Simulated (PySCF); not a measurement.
**Frequency calculation of SiS**

System: SiS.
Method: PBE0/pcSseg-2 displacements along normal modes, gas phase (PySCF 2.14.0).

The input sets isotopic masses.

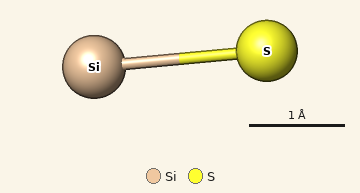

**Figure 1.** The input geometry (ball-and-stick view, seen at a tilt).

**Input file**
```
{"job": {"xc": "PBE0", "basis": "pcSseg-2", "grid": 2, "temperatures": [298.15, 400], "kind": "vib", "mass_numbers": [30, 32]}, "charge": 0, "multiplicity": 1}
Si     0.969086    -0.014045    -0.008391
S     -0.958058     0.019118    -0.048204
```

The first line tells a small driver script what to run in PySCF; the rest is the geometry in Å.

Machine: 1 CPU thread, shared host.

Run as:
```bash
OMP_NUM_THREADS=1 python <driver script> task.json out
```

**What the program printed**
```
mode    cm-1    km/mol   phi_rrr   E(+)/cm-1  E(-)/cm-1
  1    753.40    52.52     183.6     142.46     129.25
```

**Key numbers**

```json
{"quantity": "outcome", "value": "converged"}
{"quantity": "wavenumbers, lowest and highest", "value": "753 cm⁻¹"}
{"quantity": "wall time", "value": "3.1 s"}
{"quantity": "peak memory", "value": "0.43 GiB"}
```

Hardware used: one thread of AMD EPYC 7B13. The machine was shared with other jobs.
